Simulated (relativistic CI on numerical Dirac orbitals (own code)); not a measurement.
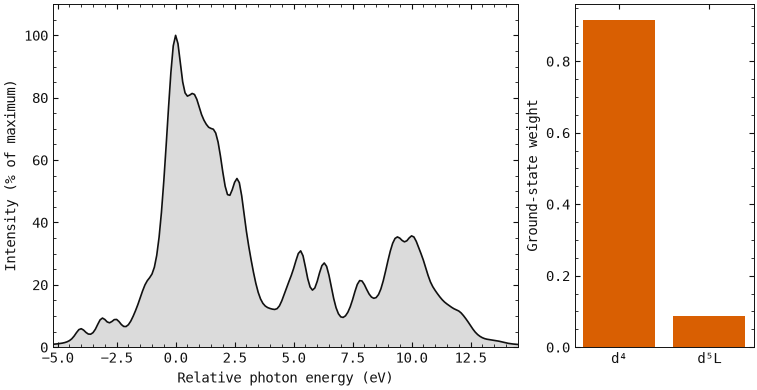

L₂,₃ X-ray absorption of nominal Cr²⁺ (d⁴) with Δ = 6.9, U_dd = 5.4, U_pd = 6.3, 10Dq = −0.4 (ligand 0), V(eg) = 0.65, V(t2g) = −1.1 eV, final-state hopping scaled by 0.8. Charge-transfer multiplet model of a cubic metal–ligand cluster, up to 1 ligand hole (L), atomic integrals computed for Dirac–Coulomb–Breit ions and scaled by 0.9, 300 K, Voigt broadening (Lorentzian 0.4 eV, Gaussian 0.3 eV). Energies are counted from the highest peak in the lower part of the range.

### What does the figure show?

The main maxima lie at −3.1 eV (9), −2.5 eV (9), 0.0 eV (100), 0.7 eV (81), 2.6 eV (54), 5.3 eV (31), 6.3 eV (27), 7.8 eV (21), 9.4 eV (35) and 10.0 eV (36), heights in % of the largest. The ground state is 91 % d⁴ and 9 % d⁵L, with 4.09 d electrons and S = 2.00.
